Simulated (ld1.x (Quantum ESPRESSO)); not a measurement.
**An ultrasoft potential for gold, from input to tests**

Task: generate the file, and judge it by its errors in other configurations, its logarithmic derivatives, its ghosts and its cutoff.

Method: ld1.x (Quantum ESPRESSO) 7.5, PBEsol, scalar-relativistic.

**1. The design**

Typed settings, in words:

- element: gold (Au, Z = 79)
- type: ultrasoft
- frozen core: [Kr] 4d10
- valence charge: 33
- reference configuration: 4f14 5s2 5p6 5d10 6s1 6p0
- partial waves: 5s (bound): rcut 1.40, rcutus 1.85 bohr; 6s (bound): rcut 1.40, rcutus 1.85 bohr; 5p (bound): rcut 1.55, rcutus 2.00 bohr; 6p (bound, empty): rcut 1.55, rcutus 2.00 bohr; 5d (bound): rcut 1.40, rcutus 1.90 bohr; 5d channel at -0.05 Ry: rcut 1.40, rcutus 1.90 bohr; 4f (bound): rcut 0.95, rcutus 1.00 bohr; 4f channel at -2.65 Ry: rcut 0.95, rcutus 1.00 bohr
- local potential: all-electron potential smoothed inside 1.45 bohr (lloc = -1)
- core correction: a·sin(br)/r model core, default radius (core density twice the valence density)
- augmentation charge: PSQ, inside the norm-conserving radii

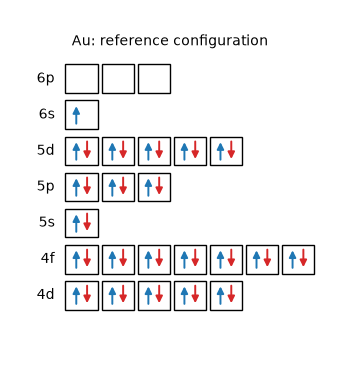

The outer shells as boxes. The arrows follow Hund's rule for the drawing; the calculation itself is spin-unpolarised.

An earlier all-electron run gives the scale for the radii.

All-electron outer shells of the reference configuration (PBEsol, scalar-relativistic, ld1.x):

```
shell  level (eV)  outermost node (bohr)  outermost maximum (bohr)
   4p     -546.00                   0.22                      0.40
   4d     -325.75                   0.20                      0.41
   5s     -108.44                   0.48                      0.84
   4f      -81.19                      –                      0.37
   5p      -59.80                   0.52                      0.96
   5d       -6.90                   0.56                      1.21
   6s       -5.80                   1.11                      2.32
   6p       -0.70                   1.32                      3.55
```

**2. Generating the potential**

Au.in

```
 &input
   title='Au', zed=79., rel=1, dft='PBESOL', iswitch=3,
   config='[Xe] 4f14 5d10 6s1 6p0',
   nld=4, rlderiv=2.20, eminld=-10.0, emaxld=5.0, deld=0.04
 /
 &inputp
   pseudotype=3, tm=.true., lloc=-1, rcloc=1.45,
   nlcc=.true.,
   which_augfun='PSQ', rmatch_augfun_nc=.true.,
   file_pseudopw='Au.UPF', file_wfcaegen='ae.wfc', file_wfcncgen='nc.wfc', file_beta='beta', file_chi='chi', file_wfcusgen='us.wfc'
 /
8
5S  1  0   2.00   0.00  1.40  1.85  0.0
6S  2  0   1.00   0.00  1.40  1.85  0.0
5P  2  1   6.00   0.00  1.55  2.00  0.0
6P  3  1   0.00   0.00  1.55  2.00  0.0
5D  3  2  10.00   0.00  1.40  1.90  0.0
5D  3  2   0.00  -0.05  1.40  1.90  0.0
4F  4  3  14.00   0.00  0.95  1.00  0.0
4F  4  3   0.00  -2.65  0.95  1.00  0.0
 &test
   configts(1)='4f14 5s2 5p6 5d10 6s1 6p0'
 /
```

Run with:

```
$ ld1.x < Au.in > Au.out
```

What the program wrote to Au.out (without the banner and most projector matrices):

```text
     Program LD1 v.7.5
     --------------------------- All-electron run ----------------------------

     Au
     scalar relativistic calculation

     atomic number is 79.00
     dft =PBESOL   lsd =0 sic =0 latt =0  beta=0.20 tr2=1.0E-14
     Exchange-correlation= PBESOL
                           (   1   4  10   8   0   0   0)
     mesh =1279 r(mesh) = 100.03820 a.u. xmin = -7.00 dx = 0.01250
     1 Ry =  13.60569312 eV, c = 137.03599908

     n l     nl                  e(Ry)          e(Ha)          e(eV)
     1 0     1S 1( 2.00)     -5935.7576     -2967.8788    -80760.0967
     2 0     2S 1( 2.00)     -1047.3077      -523.6538    -14249.3469
     2 1     2P 1( 6.00)      -905.3791      -452.6896    -12318.3104
     3 0     3S 1( 2.00)      -247.1762      -123.5881     -3363.0041
     3 1     3P 1( 6.00)      -206.0203      -103.0101     -2803.0489
     4 0     4S 1( 2.00)       -53.6236       -26.8118      -729.5858
     4 1     4P 1( 6.00)       -40.1299       -20.0650      -545.9954
     3 2     3D 1(10.00)      -162.0761       -81.0381     -2205.1580
     5 0     5S 1( 2.00)        -7.9699        -3.9850      -108.4366
     5 1     5P 1( 6.00)        -4.3955        -2.1978       -59.8042
     4 2     4D 1(10.00)       -23.9421       -11.9710      -325.7487
     4 3     4F 1(14.00)        -5.9675        -2.9838       -81.1921
     5 2     5D 1(10.00)        -0.5072        -0.2536        -6.9013
     6 0     6S 1( 1.00)        -0.4263        -0.2131        -5.7999
     6 1     6P 1( 0.00)        -0.0516        -0.0258        -0.7020

     final scf error:  5.2E-15 reached in  36 iterations

     Etot =  -38013.230814 Ry,  -19006.615407 Ha, -517196.353070 eV

     Ekin =   42540.318734 Ry,   21270.159367 Ha,  578790.522045 eV
     Encl =  -94610.850843 Ry,  -47305.425422 Ha,-1287246.202680 eV
     Eh   =   14771.373626 Ry,    7385.686813 Ha,  200974.776560 eV
     Exc  =    -714.072330 Ry,    -357.036165 Ha,   -9715.448995 eV

     normalization and overlap integrals

     s(1S/1S) =  1.000000  <r> =   0.0169  <r2> =    0.0004  r(max) =   0.0104
     s(2S/2S) =  1.000000  <r> =   0.0711  <r2> =    0.0060  r(max) =   0.0604
     s(2P/2P) =  1.000000  <r> =   0.0643  <r2> =    0.0050  r(max) =   0.0501
     s(3S/3S) =  1.000000  <r> =   0.1839  <r2> =    0.0387  r(max) =   0.1704
     s(3P/3P) =  1.000000  <r> =   0.1852  <r2> =    0.0398  r(max) =   0.1683
     s(4S/4S) =  1.000000  <r> =   0.4071  <r2> =    0.1870  r(max) =   0.3841
     s(4P/4P) =  1.000000  <r> =   0.4337  <r2> =    0.2138  r(max) =   0.4038
     s(3D/3D) =  1.000000  <r> =   0.1677  <r2> =    0.0329  r(max) =   0.1378
     s(5S/5S) =  1.000000  <r> =   0.9266  <r2> =    0.9637  r(max) =   0.8441
     s(5P/5P) =  1.000000  <r> =   1.0729  <r2> =    1.3036  r(max) =   0.9565
     s(4D/4D) =  1.000000  <r> =   0.4585  <r2> =    0.2429  r(max) =   0.4088
     s(4F/4F) =  1.000000  <r> =   0.4987  <r2> =    0.3016  r(max) =   0.3746
     s(5D/5D) =  1.000000  <r> =   1.6192  <r2> =    3.1812  r(max) =   1.2129
     s(6S/6S) =  1.000000  <r> =   2.8452  <r2> =    9.3488  r(max) =   2.3234
     s(6P/6P) =  1.000000  <r> =   5.0741  <r2> =   31.6865  r(max) =   3.5539

     ------------------------ End of All-electron run ------------------------

     --------------------- Generating US pseudopotential ---------------------

      Generating local potential from pseudized AE potential:
      Matching radius rcloc =   1.4500

      Local pseudo, rcloc= 1.463 Estimated cut-off energy=    11.94 Ry

      Computing core charge for nlcc:

       r > 0.27 : true rho core
       r < 0.27 : rho core = a sin(br)/r    a= 239.38  b=   8.41

      Integrated core pseudo-charge :  25.30
      Wfc-us  5S rcutus= 1.832  Estimated cut-off energy=    17.46 Ry
      Wfc-us  6S rcutus= 1.832  Estimated cut-off energy=    35.38 Ry
      Wfc-us  5P rcutus= 2.025  Estimated cut-off energy=    21.63 Ry
      Wfc-us  6P rcutus= 2.025  Estimated cut-off energy=    40.29 Ry
      Wfc-us  5D rcutus= 1.879  Estimated cut-off energy=    32.92 Ry
      Wfc-us  5D rcutus= 1.879  Estimated cut-off energy=    35.13 Ry
      Wfc-us  4F rcutus= 1.006  Estimated cut-off energy=   162.12 Ry
      Wfc-us  4F rcutus= 1.006  Estimated cut-off energy=   265.15 Ry

     Q pseudized with Bessel functions
     Expected ecutrho=     667.6302 due to l1=  3   l2=  3

     ------------------- End of pseudopotential generation -------------------

     [... the all-electron block is printed once more ...]


     Computing logarithmic derivative in   2.19640
     Computing logarithmic derivative in   2.19640
     Computing the partial wave expansion
     R is outside the sphere for l=    0 j= 0.00
     R is outside the sphere for l=    0 j= 0.00
     R is outside the sphere for l=    1 j= 0.00
     R is outside the sphere for l=    1 j= 0.00
     R is outside the sphere for l=    2 j= 0.00
     R is outside the sphere for l=    2 j= 0.00
     R is outside the sphere for l=    3 j= 0.00
     R is outside the sphere for l=    3 j= 0.00

     ---------------------- Testing the pseudopotential ----------------------

     Au
     scalar relativistic calculation

     atomic number is 79.00   valence charge is 33.00
     dft =PBESOL   lsd =0 sic =0 latt =0  beta=0.20 tr2=1.0E-14
     mesh =1279 r(mesh) = 100.03820 xmin = -7.00 dx = 0.01250

     n l     nl             e AE (Ry)        e PS (Ry)    De AE-PS (Ry)
     4 3     4F   1(14.00)       -5.96751       -5.96748       -0.00003
     1 0     5S   1( 2.00)       -7.96994       -7.96992       -0.00002
     2 1     5P   1( 6.00)       -4.39553       -4.39551       -0.00002
     3 2     5D   1(10.00)       -0.50724       -0.50723       -0.00001
     2 0     6S   1( 1.00)       -0.42628       -0.42628       -0.00000
     3 1     6P   1( 0.00)       -0.05160       -0.05160       -0.00000

     eps = 9.1E-15  iter =  6

     Etot =  -38013.230814 Ry,  -19006.615407 Ha, -517196.353070 eV
     Etotps = -1289.284069 Ry,    -644.642034 Ha,  -17541.603388 eV

     Ekin =     182.052708 Ry,      91.026354 Ha,    2476.953277 eV
     Encl =   -2426.718816 Ry,   -1213.359408 Ha,  -33017.191506 eV
     Ehrt =    1046.332416 Ry,     523.166208 Ha,   14236.077763 eV
     Ecxc =    -238.199286 Ry,    -119.099643 Ha,   -3240.866391 eV
     (Ecc =    -125.447373 Ry,     -62.723687 Ha,   -1706.798463 eV)
     Epseu=     147.248909 Ry,      73.624454 Ha,    2003.423469 eV

     ---------------------- End of pseudopotential test ----------------------
```

Wall time 2.4 s (1 thread of Intel Xeon Platinum 8488C, shared host). This counts the later configuration tests of the new file too.

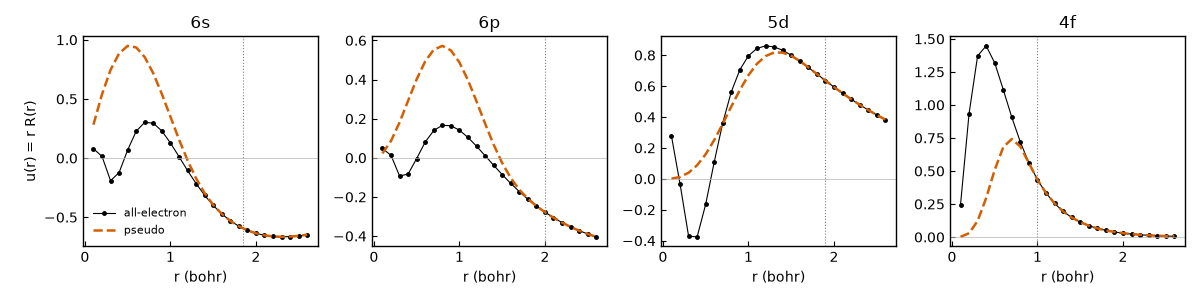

All-electron and pseudo partial waves (6s, 6p, 5d, 4f), with the matching radii dotted. The curves join 26 sampled radii, too few to resolve the innermost nodes.

**3. Transferability test**

Au.test.in

```
 &input
   title='Au', zed=79., rel=1, dft='PBESOL', iswitch=2,
   config='[Xe] 4f14 5d10 6s1 6p0'
 /
 &test
   file_pseudo='Au.UPF', nconf=8,
   configts(1)='4f14 5s2 5p6 5d10 6s1 6p0',
   configts(2)='4f14 5s2 5p6 5d10 6s0 6p0',
   configts(3)='4f14 5s2 5p6 5d9 6s0 6p0',
   configts(4)='4f14 5s2 5p6 5d8 6s0 6p0',
   configts(5)='4f14 5s2 5p6 5d10 6s0.5 6p0',
   configts(6)='4f14 5s2 5p6 5d9 6s2 6p0',
   configts(7)='4f14 5s1 5p6 5d10 6s1 6p0',
   configts(8)='4f14 5s2 5p6 5d7 6s0 6p0'
 /
```

Run with:

```
$ ld1.x < Au.test.in > Au.test.out
```

Au.test.out, the pseudopotential blocks:

```text
     ---------------------- Testing the pseudopotential ----------------------

     Au
     scalar relativistic calculation

     atomic number is 79.00   valence charge is 33.00
     dft =PBESOL   lsd =0 sic =0 latt =0  beta=0.20 tr2=1.0E-14
     mesh =1279 r(mesh) = 100.03820 xmin = -7.00 dx = 0.01250

     n l     nl             e AE (Ry)        e PS (Ry)    De AE-PS (Ry)
     4 3     4F   1(14.00)       -5.96751       -5.96748       -0.00003
     1 0     5S   1( 2.00)       -7.96994       -7.96992       -0.00002
     2 1     5P   1( 6.00)       -4.39553       -4.39551       -0.00002
     3 2     5D   1(10.00)       -0.50724       -0.50723       -0.00001
     2 0     6S   1( 1.00)       -0.42628       -0.42628       -0.00000
     3 1     6P   1( 0.00)       -0.05160       -0.05160       -0.00000

     eps = 6.9E-15  iter =  6

     Etot =  -38013.230814 Ry,  -19006.615407 Ha, -517196.353068 eV
     Etotps = -1289.284069 Ry,    -644.642034 Ha,  -17541.603391 eV

     Ekin =     182.052708 Ry,      91.026354 Ha,    2476.953276 eV
     Encl =   -2426.718816 Ry,   -1213.359408 Ha,  -33017.191508 eV
     Ehrt =    1046.332417 Ry,     523.166208 Ha,   14236.077765 eV
     Ecxc =    -238.199286 Ry,    -119.099643 Ha,   -3240.866391 eV
     (Ecc =    -125.447373 Ry,     -62.723687 Ha,   -1706.798463 eV)
     Epseu=     147.248909 Ry,      73.624454 Ha,    2003.423468 eV

     ---------------------- End of pseudopotential test ----------------------
```

7 tests gave no usable energy difference (4f14 5s2 5p6 5d10 6s0 6p0; 4f14 5s2 5p6 5d9 6s0 6p0; 4f14 5s2 5p6 5d8 6s0 6p0; 4f14 5s2 5p6 5d10 6s0.5 6p0; others); the test run stopped with "negative rho".

**4. Does it scatter like the atom?**

Taken from the files of the generation run. The phase is arctan(r·u′/u) with u = r·R, unwrapped, with energies in Ry. A pole is an energy at which the radial function vanishes at the test radius. The pseudo phase is shifted by a multiple of π to meet the all-electron one at the reference energy. Levels narrower than the energy grid can be missing from the poles. Left out: p, where the overlap operator is not positive , so their phases aren't trusted. The last column is the largest difference on the grid between −1 and +1 Ry.

| channel | radius (bohr) | reference (Ry) | poles AE | poles PS | window around the reference with phases within 0.05 rad (Ry) | largest difference near zero (rad) |
| --- | --- | --- | --- | --- | --- | --- |
| s | 2.20 | -0.43 | -7.93, 3.70 | -7.93, 3.73 | the whole range | 0.001 |
| d | 2.20 | -0.51 | 0.30 | 0.29 | below 4.0 | 0.001 |
| f | 2.20 | -5.97 | -5.98 | -5.98 | the whole range | 0.000 |

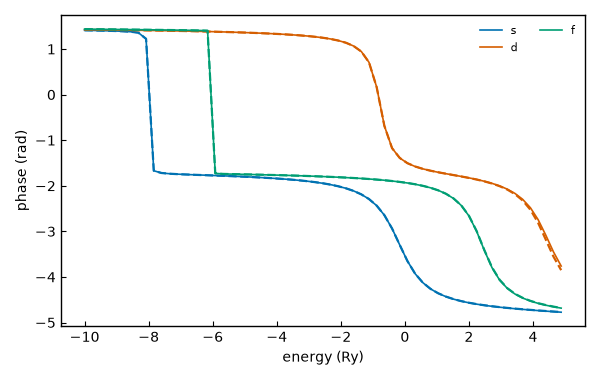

All-electron (solid) and pseudo (dashed) phases against energy.

**5. Plane-wave convergence, by spherical Bessel functions**

A separate test, outside the generator: the pseudo-atom's Hamiltonian at the reference potential is diagonalised in spherical Bessel functions j_l(qr) that vanish at 20 bohr, with q² up to the cutoff.

No cutoffs are read. The overlap operator is not positive in p (lowest eigenvalue -0.329), so the test is not defined there. The ghost test is not conclusive.

**6. Results**

| quantity | value |
| --- | --- |
| cutoffs | not determined |
| bound ghosts | not determined |
| configuration tests | no usable energy difference |
| largest phase difference near zero energy, channels read | 0.001 rad |
| lowest eigenvalue of the overlap (Bessel basis) | -0.329 (p) |
| density cutoff estimated by the generator | 668 Ry |

What this shows: The overlap operator is not positive definite in p, so a plane-wave run would break down once the basis is large enough. The test run broke off, so later configurations gave nothing; no test gave an energy difference. No cutoffs are read. Ghosts could not be judged. Near zero energy the phases of the channels with partial waves that could be evaluated agree within 0.001 rad. These are tests on the free atom; a crystal test is still owed.
